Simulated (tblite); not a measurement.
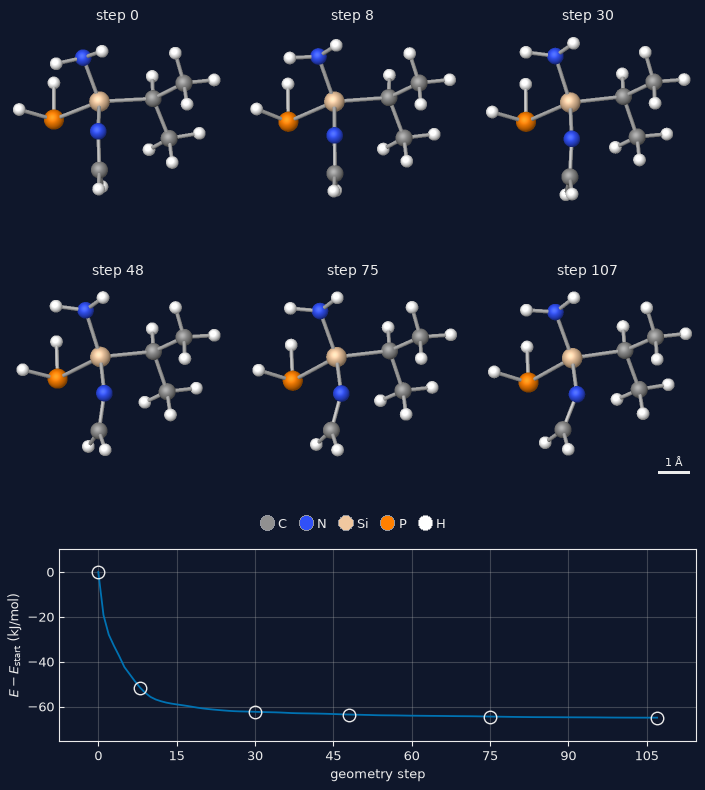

Frames of a relaxation of C4H13N2PSi, marked on the history of the run. Style: ball-and-stick. Shown face on.

Theory: GFN2-xTB geometry optimisation, gas phase in tblite 0.8.0. 

**What happens along the run?**

An H atom moves most after the best rigid fit: 0.90 Å. Largest moves by element: H 0.90 Å, N 0.39 Å, P 0.30 Å, C 0.27 Å, Si 0.14 Å. Among the contacts that change: P–Si 2.172 → 2.265 Å, N–Si 1.672 → 1.731 Å, H–P 1.419 → 1.379 Å, N–Si 1.720 → 1.749 Å. Among the angles between lasting bonds that change: N–Si–N 99.0° → 110.5°, Si–N–H 106.7° → 118.3°, Si–N–H 106.8° → 117.3°. Among other motions, groups turn about N–Si by about 35°. After 107 geometry steps the energy has fallen by 64.9 kJ/mol. The run took 1 s on 1 thread of Arm Neoverse V1 (shared host). From step 0 to 8: an H atom moves most (0.20 Å), energy −51.5 kJ/mol. From step 8 to 30: an H atom moves most (0.23 Å), energy −10.8 kJ/mol. From step 30 to 48: an H atom moves most (0.27 Å), energy −1.22 kJ/mol. From step 48 to 75: an H atom moves most (0.24 Å), energy −0.91 kJ/mol. From step 75 to 107: an H atom moves most (0.22 Å), energy −0.50 kJ/mol.

| step | E − E(0), kJ/mol |
| --- | --- |
| 0 | 0.00 |
| 1 | -19.23 |
| 2 | -27.88 |
| 3 | -32.89 |
| 4 | -37.45 |
| 5 | -42.36 |
| 6 | -45.50 |
| 7 | -48.65 |
| 8 | -51.52 |
| 9 | -53.87 |
| 10 | -55.66 |
| 15 | -59.01 |
| 20 | -60.80 |
| 25 | -61.88 |
| 30 | -62.30 |
| 36 | -62.75 |
| 41 | -63.06 |
| 46 | -63.38 |
| 51 | -63.69 |
| 56 | -63.89 |
| 61 | -64.06 |
| 66 | -64.17 |
| 71 | -64.28 |
| 76 | -64.46 |
| 81 | -64.62 |
| 87 | -64.71 |
| 92 | -64.78 |
| 97 | -64.84 |
| 102 | -64.90 |
| 107 | -64.92 |
